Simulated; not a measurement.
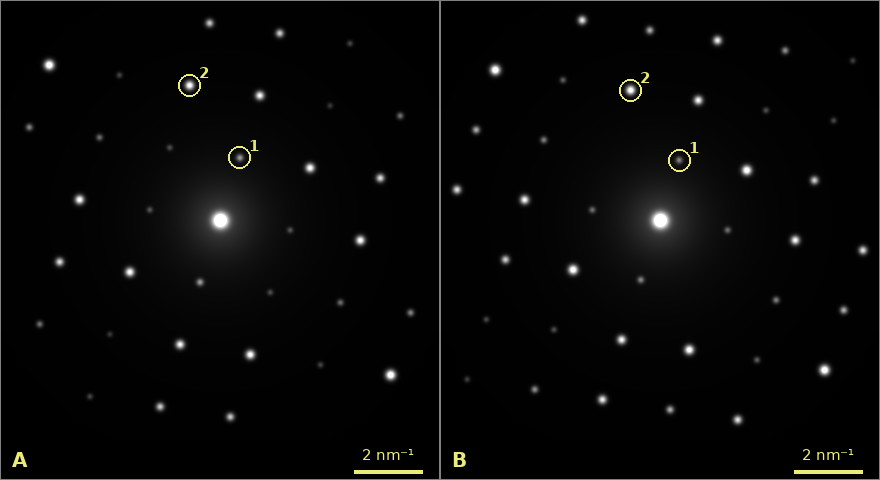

Kinematic electron diffraction patterns (120 kV, B = 0.5 Å², same scale) along [110] of the run's own cell, for the start and the end of one relaxation of Ta3Cd2O8 with the program, DFT, PAW plane waves, pbe. k mesh 4×4×4. The start is a generated model structure, and the relaxation ends in the nearest stationary point of its symmetry, not necessarily the ground state. Spot 1 is -1 1 0 and spot 2 is -2 2 1 in both.

Start structure:

```
Ta O Cd
1.0
     0.00000    5.97841    0.00000
     5.56153   -2.98921    0.00000
     1.69548    0.00000   -4.78522
Ta O Cd
3 8 2
Direct
  0.26100 0.00000 0.00000
  0.73900 0.00000 0.00000
  0.00000 0.00000 0.50000
  0.08200 0.16400 0.10100
  0.91800 0.83600 0.89900
  0.32400 0.18200 0.61000
  0.14200 0.81800 0.39000
  0.67600 0.81800 0.39000
  0.85800 0.18200 0.61000
  0.60100 0.20200 0.06600
  0.39900 0.79800 0.93400
  0.72020 0.44040 0.34300
  0.27980 0.55960 0.65700
```

Question: Which pattern belongs to the start structure, and which to the relaxed one?

Answer: A is the start: its cell gives d(1) = 5.193 Å, d(2) = 2.459 Å and an angle of 30.5°. B is the relaxed structure, with d(1) = 5.400 Å (+4.0 %), d(2) = 2.550 Å (+3.7 %) and 30.5°.

Question: What did the relaxation do to the structure and the energy?

Answer: The volume changed by +16.0 % to 14.20 Å³ an atom; with the mean shift removed, the atoms moved by up to 0.16 Å relative to the cell; the space group stayed C2/m (No. 12); the free energy fell by 370 meV an atom. Relaxed cell: a = 6.128 Å, b = 6.801 Å, c = 5.276 Å, α = 72.30°, β = 90.00°, γ = 116.78°.

The run behind this (13 atoms in its input) took 2.8 min of wall time on 2 threads of Arm Neoverse V2, with a peak memory of 0.67 GiB. Command: `dft run input.yaml --threads 2 --pin off --max-ram 2560MiB --backend cpu --events-out ev --progress --plain --runs-dir out`. The host was shared, and the program was a development build.
